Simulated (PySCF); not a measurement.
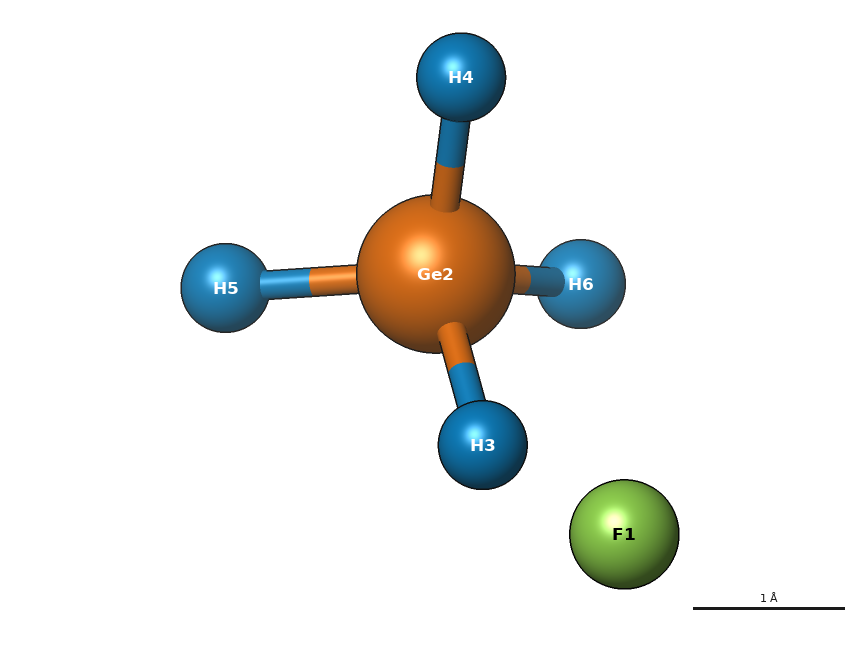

Simulated data, not a measurement (program: PySCF).

Atoms carry their numbers in the input. The species is neutral and a spin doublet. Geometry: start.

Which atoms are bonded, and how long are the bonds?

```json
{"bond": "Ge2–H3", "length (Å)": "1.536"}
{"bond": "Ge2–H4", "length (Å)": "1.496"}
{"bond": "Ge2–H5", "length (Å)": "1.502"}
{"bond": "Ge2–H6", "length (Å)": "1.496"}
```

The PBE0-D4/def2-SVP run behind this (6 atoms in its input) took 56 s (wall time) on 4 threads of Arm Neoverse V2. The host was shared with other jobs.
